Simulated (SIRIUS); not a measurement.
# NiMoIrPdW (P3m1) in SIRIUS: band structure with PBE

Aim: the band structure of NiMoIrPdW with PBE.

Everything below comes from runs of SIRIUS 7.12.0. Logs are shortened: lines on timing, memory, paths and dates and some standing lists are left out, and cuts for length are marked. The log counts tension as positive stress, the text compression.

### 1 The crystal as given

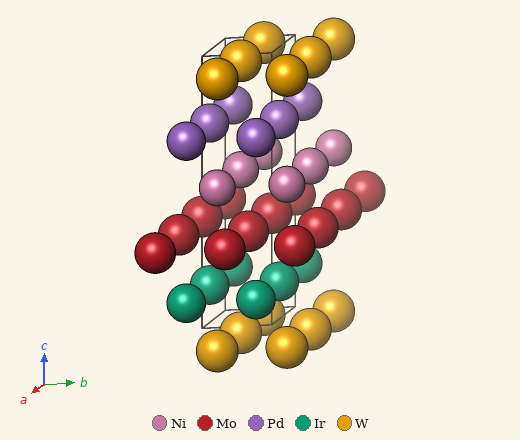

The structure, seen slightly off an axis (nickel pink, molybdenum red, palladium purple, iridium teal, tungsten amber).

The cell was built by a generator and needn't be a form met in nature.

### 2 Band structure, PBE, collinear spin, ferromagnetic start

File sirius.json:

```json
{
  "control": {
    "processing_unit": "cpu",
    "std_evp_solver_name": "lapack",
    "gen_evp_solver_name": "lapack",
    "verbosity": 2,
    "print_forces": true,
    "ortho_rf": true,
    "use_second_variation": true,
    "rmt_max": 3.0,
    "num_bands_to_print": 24,
    "save_wf": true
  },
  "parameters": {
    "electronic_structure_method": "full_potential_lapwlo",
    "xc_functionals": ["XC_GGA_X_PBE", "XC_GGA_C_PBE"],
    "core_relativity": "none",
    "valence_relativity": "none",
    "num_fv_states": 85,
    "smearing": "fermi_dirac",
    "smearing_width": 0.0018374661,
    "pw_cutoff": 20,
    "gk_cutoff": 3.81,
    "lmax_apw": 11,
    "lmax_rho": 8,
    "lmax_pot": 8,
    "num_mag_dims": 1,
    "auto_rmt": 0,
    "ngridk": [9, 9, 2],
    "shiftk": [0, 0, 0],
    "num_dft_iter": 80,
    "energy_tol": 1e-07,
    "density_tol": 1e-05,
    "use_symmetry": true
  },
  "settings": {"tol_ne": 1e-10},
  "iterative_solver": {"type": "exact"},
  "mixer": {"type": "anderson", "beta": 0.4, "max_history": 8},
  "unit_cell": {
    "lattice_vectors": [[5.2271525361, -0.0, 0.0], [-2.6135857167, 4.5268578288, 0.0], [0.0, 0.0, 20.830035332]],
    "atom_types": ["Ir", "Mo", "Ni", "Pd", "W"],
    "atom_files": {"Ir": "Ir.json", "Mo": "Mo.json", "Ni": "Ni.json", "Pd": "Pd.json", "W": "W.json"},
    "atoms": {
      "Ir": [[0.66667, 0.33333, 0.19961, 0.0, 0.0, 0.6]],
      "Mo": [[0.0, 0.0, 0.41074, 0.0, 0.0, 1.0]],
      "Ni": [[0.33333, 0.66667, 0.59711, 0.0, 0.0, 1.0]],
      "Pd": [[0.66667, 0.33333, 0.7952, 0.0, 0.0, 0.0]],
      "W": [[0.33333, 0.66667, 0.99734, 0.0, 0.0, 0.0]]
    }
  }
}
```

File Ir.json:

```json
{
  "name": "iridium",
  "symbol": "Ir",
[... 38 lines left out ...]
    {"l": 2, "basis": [{"enu": 0.31, "dme": 0, "n": 0, "auto": 0}, {"enu": 2.7091, "dme": 0, "n": 0, "auto": 0}]},
    {"l": 3, "basis": [{"enu": 0.31, "dme": 0, "n": 0, "auto": 0}, {"enu": 0.31, "dme": 1, "n": 0, "auto": 0}]},
    {
      "l": 3,
      "basis": [{"enu": -1.7596, "dme": 0, "n": 4, "auto": 1}, {"enu": -1.7596, "dme": 1, "n": 4, "auto": 1}]
    },
    {
      "l": 3,
      "basis": [{"enu": -1.7596, "dme": 1, "n": 4, "auto": 1}, {"enu": 0.31, "dme": 0, "n": 0, "auto": 0}]
    },
    {"l": 3, "basis": [{"enu": 0.31, "dme": 0, "n": 0, "auto": 0}, {"enu": 3.8779, "dme": 0, "n": 0, "auto": 0}]},
    {"l": 4, "basis": [{"enu": 0.31, "dme": 0, "n": 0, "auto": 0}, {"enu": 0.31, "dme": 1, "n": 0, "auto": 0}]},
    {"l": 4, "basis": [{"enu": 0.31, "dme": 0, "n": 0, "auto": 0}, {"enu": 3.2627, "dme": 0, "n": 0, "auto": 0}]}
  ],
  "free_atom": [... radial grid and density of the free atom, the start of the SCF ...]
}
```

File Mo.json:

```json
{
  "name": "molybdenum",
  "symbol": "Mo",
  "number": 42,
  "mass": 95.96,
  "rmin": 1e-06,
  "rmt": 2.45,
  "nrmt": 800,
  "rinf": 17.03,
[... 26 lines left out ...]
      "basis": [{"enu": -0.9613, "dme": 1, "n": 4, "auto": 1}, {"enu": 0.31, "dme": 0, "n": 0, "auto": 0}]
    },
    {"l": 1, "basis": [{"enu": 0.31, "dme": 0, "n": 0, "auto": 0}, {"enu": 3.3754, "dme": 0, "n": 0, "auto": 0}]},
    {"l": 2, "basis": [{"enu": 0.31, "dme": 0, "n": 0, "auto": 0}, {"enu": 0.31, "dme": 1, "n": 0, "auto": 0}]},
    {"l": 2, "basis": [{"enu": 0.31, "dme": 1, "n": 0, "auto": 0}, {"enu": 0.31, "dme": 2, "n": 0, "auto": 0}]},
    {"l": 2, "basis": [{"enu": 0.31, "dme": 0, "n": 0, "auto": 0}, {"enu": 2.9089, "dme": 0, "n": 0, "auto": 0}]},
    {"l": 3, "basis": [{"enu": 0.31, "dme": 0, "n": 0, "auto": 0}, {"enu": 0.31, "dme": 1, "n": 0, "auto": 0}]},
    {"l": 3, "basis": [{"enu": 0.31, "dme": 0, "n": 0, "auto": 0}, {"enu": 3.2088, "dme": 0, "n": 0, "auto": 0}]}
  ],
  "free_atom": [... radial grid and density of the free atom, the start of the SCF ...]
}
```

File Ni.json:

```json
{
  "name": "nickel",
  "symbol": "Ni",
  "number": 28,
  "mass": 58.6934,
  "rmin": 1e-06,
  "rmt": 2.31,
  "nrmt": 800,
  "rinf": 14.89,
[... 27 lines left out ...]
    },
    {"l": 1, "basis": [{"enu": 0.31, "dme": 0, "n": 0, "auto": 0}, {"enu": 3.7582, "dme": 0, "n": 0, "auto": 0}]},
    {"l": 2, "basis": [{"enu": 0.299, "dme": 0, "n": 0, "auto": 0}, {"enu": 0.299, "dme": 1, "n": 0, "auto": 0}]},
    {"l": 2, "basis": [{"enu": 0.299, "dme": 1, "n": 0, "auto": 0}, {"enu": 0.299, "dme": 2, "n": 0, "auto": 0}]},
    {
      "l": 2,
      "basis": [{"enu": 0.299, "dme": 0, "n": 0, "auto": 0}, {"enu": 3.2225, "dme": 0, "n": 0, "auto": 0}]
    },
    {"l": 3, "basis": [{"enu": 0.31, "dme": 0, "n": 0, "auto": 0}, {"enu": 0.31, "dme": 1, "n": 0, "auto": 0}]},
    {"l": 3, "basis": [{"enu": 0.31, "dme": 0, "n": 0, "auto": 0}, {"enu": 3.5708, "dme": 0, "n": 0, "auto": 0}]}
  ],
  "free_atom": [... radial grid and density of the free atom, the start of the SCF ...]
}
```

File Pd.json:

```json
{
  "name": "palladium",
  "symbol": "Pd",
  "number": 46,
  "mass": 106.42,
  "rmin": 1e-06,
  "rmt": 2.45,
  "nrmt": 800,
  "rinf": 14.72,
[... 20 lines left out ...]
      "basis": [{"enu": -1.4149, "dme": 1, "n": 4, "auto": 1}, {"enu": 0.31, "dme": 0, "n": 0, "auto": 0}]
    },
    {"l": 1, "basis": [{"enu": 0.31, "dme": 0, "n": 0, "auto": 0}, {"enu": 3.3754, "dme": 0, "n": 0, "auto": 0}]},
    {"l": 2, "basis": [{"enu": 0.31, "dme": 0, "n": 0, "auto": 0}, {"enu": 0.31, "dme": 1, "n": 0, "auto": 0}]},
    {"l": 2, "basis": [{"enu": 0.31, "dme": 1, "n": 0, "auto": 0}, {"enu": 0.31, "dme": 2, "n": 0, "auto": 0}]},
    {"l": 2, "basis": [{"enu": 0.31, "dme": 0, "n": 0, "auto": 0}, {"enu": 2.9089, "dme": 0, "n": 0, "auto": 0}]},
    {"l": 3, "basis": [{"enu": 0.31, "dme": 0, "n": 0, "auto": 0}, {"enu": 0.31, "dme": 1, "n": 0, "auto": 0}]},
    {"l": 3, "basis": [{"enu": 0.31, "dme": 0, "n": 0, "auto": 0}, {"enu": 3.2088, "dme": 0, "n": 0, "auto": 0}]}
  ],
  "free_atom": [... radial grid and density of the free atom, the start of the SCF ...]
}
```

File W.json:

```json
{
  "name": "tungsten",
  "symbol": "W",
[... 38 lines left out ...]
    {"l": 2, "basis": [{"enu": 0.31, "dme": 0, "n": 0, "auto": 0}, {"enu": 2.7091, "dme": 0, "n": 0, "auto": 0}]},
    {"l": 3, "basis": [{"enu": 0.31, "dme": 0, "n": 0, "auto": 0}, {"enu": 0.31, "dme": 1, "n": 0, "auto": 0}]},
    {
      "l": 3,
      "basis": [{"enu": -0.7562, "dme": 0, "n": 4, "auto": 1}, {"enu": -0.7562, "dme": 1, "n": 4, "auto": 1}]
    },
    {
      "l": 3,
      "basis": [{"enu": -0.7562, "dme": 1, "n": 4, "auto": 1}, {"enu": 0.31, "dme": 0, "n": 0, "auto": 0}]
    },
    {"l": 3, "basis": [{"enu": 0.31, "dme": 0, "n": 0, "auto": 0}, {"enu": 3.8779, "dme": 0, "n": 0, "auto": 0}]},
    {"l": 4, "basis": [{"enu": 0.31, "dme": 0, "n": 0, "auto": 0}, {"enu": 0.31, "dme": 1, "n": 0, "auto": 0}]},
    {"l": 4, "basis": [{"enu": 0.31, "dme": 0, "n": 0, "auto": 0}, {"enu": 3.2627, "dme": 0, "n": 0, "auto": 0}]}
  ],
  "free_atom": [... radial grid and density of the free atom, the start of the SCF ...]
}
```

File sirius_start.json:

```json
{
  "control": {
    "processing_unit": "cpu",
    "std_evp_solver_name": "lapack",
    "gen_evp_solver_name": "lapack",
    "verbosity": 1,
    "print_forces": false,
    "ortho_rf": true,
    "use_second_variation": true,
    "rmt_max": 3.0,
    "num_bands_to_print": 24,
    "save_wf": false
  },
  "parameters": {
    "electronic_structure_method": "full_potential_lapwlo",
    "xc_functionals": ["XC_LDA_X", "XC_LDA_C_PW"],
    "core_relativity": "none",
    "valence_relativity": "none",
    "num_fv_states": 85,
    "smearing": "fermi_dirac",
    "smearing_width": 0.0055123983,
    "pw_cutoff": 20,
    "gk_cutoff": 3.05,
    "lmax_apw": 11,
    "lmax_rho": 8,
    "lmax_pot": 8,
    "num_mag_dims": 1,
    "auto_rmt": 0,
    "ngridk": [4, 4, 1],
    "shiftk": [0, 0, 0],
    "num_dft_iter": 30,
    "energy_tol": 0.01,
    "density_tol": 0.05,
    "use_symmetry": true
  },
  "settings": {"tol_ne": 1e-10},
  "iterative_solver": {"type": "exact"},
  "mixer": {"type": "anderson", "beta": 0.4, "max_history": 8},
  "unit_cell": {
    "lattice_vectors": [[5.2271525361, -0.0, 0.0], [-2.6135857167, 4.5268578288, 0.0], [0.0, 0.0, 20.830035332]],
    "atom_types": ["Ir", "Mo", "Ni", "Pd", "W"],
    "atom_files": {"Ir": "Ir.json", "Mo": "Mo.json", "Ni": "Ni.json", "Pd": "Pd.json", "W": "W.json"},
    "atoms": {
      "Ir": [[0.66667, 0.33333, 0.19961, 0.0, 0.0, 0.6]],
      "Mo": [[0.0, 0.0, 0.41074, 0.0, 0.0, 1.0]],
      "Ni": [[0.33333, 0.66667, 0.59711, 0.0, 0.0, 1.0]],
      "Pd": [[0.66667, 0.33333, 0.7952, 0.0, 0.0, 0.0]],
      "W": [[0.33333, 0.66667, 0.99734, 0.0, 0.0, 0.0]]
    }
  }
}
```

File sirius_bands.json:

```json
{
  "control": {
    "processing_unit": "cpu",
    "std_evp_solver_name": "lapack",
    "gen_evp_solver_name": "lapack",
    "verbosity": 2,
    "print_forces": true,
    "ortho_rf": true,
    "use_second_variation": true,
    "rmt_max": 3.0,
    "num_bands_to_print": 24,
    "save_wf": true
  },
  "parameters": {
    "electronic_structure_method": "full_potential_lapwlo",
    "xc_functionals": ["XC_GGA_X_PBE", "XC_GGA_C_PBE"],
    "core_relativity": "none",
    "valence_relativity": "none",
    "num_fv_states": 85,
    "smearing": "fermi_dirac",
    "smearing_width": 0.0018374661,
    "pw_cutoff": 20,
    "gk_cutoff": 3.81,
    "lmax_apw": 11,
    "lmax_rho": 8,
    "lmax_pot": 8,
    "num_mag_dims": 1,
    "auto_rmt": 0,
    "ngridk": [9, 9, 2],
    "shiftk": [0, 0, 0],
    "num_dft_iter": 80,
    "energy_tol": 1e-07,
    "density_tol": 1e-05,
    "use_symmetry": true
  },
  "settings": {"tol_ne": 1e-10},
  "iterative_solver": {"type": "exact"},
  "mixer": {"type": "anderson", "beta": 0.4, "max_history": 8},
  "unit_cell": {
    "lattice_vectors": [[5.2271525361, -0.0, 0.0], [-2.6135857167, 4.5268578288, 0.0], [0.0, 0.0, 20.830035332]],
    "atom_types": ["Ir", "Mo", "Ni", "Pd", "W"],
    "atom_files": {"Ir": "Ir.json", "Mo": "Mo.json", "Ni": "Ni.json", "Pd": "Pd.json", "W": "W.json"},
    "atoms": {
      "Ir": [[0.66667, 0.33333, 0.19961, 0.0, 0.0, 0.6]],
      "Mo": [[0.0, 0.0, 0.41074, 0.0, 0.0, 1.0]],
      "Ni": [[0.33333, 0.66667, 0.59711, 0.0, 0.0, 1.0]],
      "Pd": [[0.66667, 0.33333, 0.7952, 0.0, 0.0, 0.0]],
      "W": [[0.33333, 0.66667, 0.99734, 0.0, 0.0, 0.0]]
    }
  },
  "kpoints_rel": {
    "G": [0.0, 0.0, 0.0],
    "A": [0.0, 0.0, 0.5],
    "H": [0.3333333333, 0.3333333333, 0.5],
    "K": [0.3333333333, 0.3333333333, 0.0],
    "L": [0.5, 0.0, 0.5],
    "M": [0.5, 0.0, 0.0]
  },
  "kpoints_path": ["G", "M", "K", "G", "A", "L", "H", "A"]
}
```

Potentials or basis: all-electron FP-LAPW (no relativity for the valence, core without relativity), apw+lo standard.

Launch:

```bash
> OMP_NUM_THREADS=2 sirius.scf --input=sirius_start.json --output=start.json
> OMP_NUM_THREADS=2 sirius.scf --input=sirius.json --output=output.json --task=1
> OMP_NUM_THREADS=2 sirius.scf --input=sirius_bands.json --output=bands_out.json --task=2
```

The program printed:

```text
[info] SIRIUS version : 7.12.0
[info] number of MPI ranks           : 1
[info] MPI grid                      : 1 1
[info] maximum number of OMP threads : 2
[fft] FFT context for density and potential
[fft] =====================================
[fft]   plane wave cutoff                     : 20
[fft]   grid size                             : 36 36 135   total : 174960
[fft]   grid limits                           : -17 18   -17 18   -67 67
[fft]   number of G-vectors within the cutoff : 66529
[fft]   number of G-shells                    : 16852
[fft] FFT context for coarse grid
[fft] =====================================
[fft]   plane wave cutoff                     : 7.62
[fft]   grid size                             : 15 15 54   total : 12150
[fft]   grid limits                           : -7 7   -7 7   -26 27
[fft]   number of G-vectors within the cutoff : 3699
[fft]   number of G-shells                    : 965
[unit cell] lattice vectors
[unit cell]   a1 :       5.2271525361     -0.0000000000      0.0000000000
[unit cell]   a2 :      -2.6135857167      4.5268578288      0.0000000000
[unit cell]   a3 :       0.0000000000      0.0000000000     20.8300353320
[unit cell] reciprocal lattice vectors
[unit cell]   b1 :       1.2020283058      0.6939921972     -0.0000000000
[... 1028 lines left out ...]
[find] total charge          : 266.999988
[find] total moment          : [  0.00000,   0.00000,  -0.00000], magnitude : 0.000000
[find] Energy
[find] --------------------------------------------------------------------------------
[find] valence_eval_sum               :     -86.93126168
[find] core_eval_sum                  :  -25368.91894960
[find] kinetic energy                 :   42514.27567155
[find] enuc                           :  -50724.25079372
[find] <rho|V^{XC}>                   :   -1256.12212586
[find] <rho|E^{XC}>                   :    -960.22980087
[find] <mag|B^{XC}>                   :      -0.00000000
[find] <rho|V^{H}>                    :  -66714.00375696
[find] smearing (-TS)                 :      -0.00163111
[find] SCF correction                 :       0.00000510
[find] Total energy                   :  -42527.20679642 (Ha),  -85054.41359283 (Ry)
[find] Free energy (E-TS)             :  -42527.20842753 (Ha),  -85054.41685506 (Ry)
[find] band gap (eV)                  :       0.00000000
[find] Efermi                         :       0.42209908
[ground_state]
[ground_state] ==== total Forces in Ha/bohr =====
[ground_state] atom:    0, force:      -0.0000016      0.0000018      0.0103249
[ground_state] atom:    1, force:      -0.0000001      0.0000004      0.0111788
[ground_state] atom:    2, force:       0.0000007     -0.0000022     -0.0008004
[ground_state] atom:    3, force:      -0.0000016     -0.0000006     -0.0117276
[ground_state] atom:    4, force:       0.0000027      0.0000021     -0.0090892
[ground_state] ==== contribution from density =====
[ground_state] atom:    0, force:       0.0000235     -0.0000146     -0.0209965
[ground_state] atom:    1, force:      -0.0000023     -0.0000045      0.0359338
[ground_state] atom:    2, force:      -0.0000019      0.0000048     -0.0688954
[ground_state] atom:    3, force:       0.0000108     -0.0000185      0.1140317
[ground_state] atom:    4, force:      -0.0000203      0.0000318      0.1920544
[ground_state] ==== contribution from Hartree potential =====
[ground_state] atom:    0, force:      -0.0000253      0.0000156      0.0629851
[ground_state] atom:    1, force:       0.0000020      0.0000039     -0.0296340
[ground_state] atom:    2, force:       0.0000028     -0.0000064      0.1014529
[ground_state] atom:    3, force:      -0.0000125      0.0000191     -0.1681258
[ground_state] atom:    4, force:       0.0000230     -0.0000306     -0.2182827
[ground_state] ==== contribution from IBS =====
[ground_state] atom:    0, force:       0.0000002      0.0000007     -0.0316636
[ground_state] atom:    1, force:       0.0000001      0.0000009      0.0048790
[ground_state] atom:    2, force:      -0.0000002     -0.0000006     -0.0333579
[ground_state] atom:    3, force:       0.0000001     -0.0000013      0.0423666
[ground_state] atom:    4, force:      -0.0000001      0.0000010      0.0171391
```

Run time: 43 min. Hardware: 2 threads of Arm Neoverse V2, shared host; peak memory 2.4 GiB.

What came out:

```
Free energy                                       : -1157224.2945 eV
Largest force                                     : 0.603 eV/Å
Band gap along the path                           : none (metal or under the smearing width)
Net moment                                        : 0.00 μB per cell
All electrons inside the program's atomic spheres : Ni 27.05; Mo 40.18; Pd 44.86; Ir 75.83; W 72.38 (radii Ir 2.55, Mo 2.45, Ni 2.31, Pd 2.45, W 2.55 bohr)
```

Forces on the atoms (eV/Å):
```
Ni   0.000  0.000 -0.041
Mo   0.000  0.000  0.575
Pd   0.000  0.000 -0.603
Ir   0.000  0.000  0.531
W    0.000  0.000 -0.467
```

Levels at the corners of the path, in eV from the Fermi level:
Spin up:
```
point  band 51  band 52  band 53  band 54  band 55  band 56  band 57  band 58  band 59  band 60
    Γ    -1.48    -1.48    -1.14    -1.14    -0.49    -0.49     0.02     0.10     0.10     0.26
    M    -0.37    -0.33     0.00     0.77     1.13     1.18     1.88     2.38     2.77     4.11
    K    -0.57    -0.26    -0.17    -0.07     0.05     0.30     1.27     1.72     2.26     5.30
    Γ    -1.48    -1.48    -1.14    -1.14    -0.49    -0.49     0.02     0.10     0.10     0.26
    A    -1.43    -1.43    -1.35    -1.35    -1.27    -0.35    -0.35     0.06     0.06     1.29
    L    -0.37    -0.33    -0.16     0.68     0.76     1.33     2.23     2.64     3.01     4.11
    H    -0.56    -0.27    -0.18    -0.06     0.05     0.16     1.28     1.92     2.29     5.30
    A    -1.43    -1.43    -1.35    -1.35    -1.27    -0.35    -0.35     0.06     0.06     1.29
```
Spin down:
```csv
point,band 52,band 53,band 54,band 55,band 56,band 57,band 58,band 59
Γ,-1.48,-1.14,-1.14,-0.49,-0.49,0.02,0.10,0.10
M,-0.33,0.00,0.77,1.13,1.18,1.88,2.38,2.77
K,-0.26,-0.17,-0.07,0.05,0.30,1.27,1.72,2.26
Γ,-1.48,-1.14,-1.14,-0.49,-0.49,0.02,0.10,0.10
A,-1.43,-1.35,-1.35,-1.27,-0.35,-0.35,0.06,0.06
L,-0.33,-0.16,0.68,0.76,1.33,2.23,2.64,3.01
H,-0.27,-0.18,-0.06,0.05,0.16,1.28,1.92,2.29
A,-1.43,-1.35,-1.35,-1.27,-0.35,-0.35,0.06,0.06
```

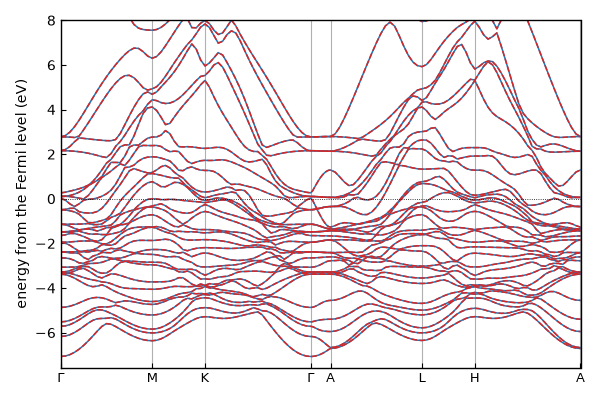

Bands along the path; spin up solid blue, spin down dashed red. Deeper bands lie below the picture.

Caveat: relativity is left out for the valence states, which matters for the heavier elements; relativity is left out for the core states; spin-orbit coupling is left out, which moves the levels of the heavy elements.
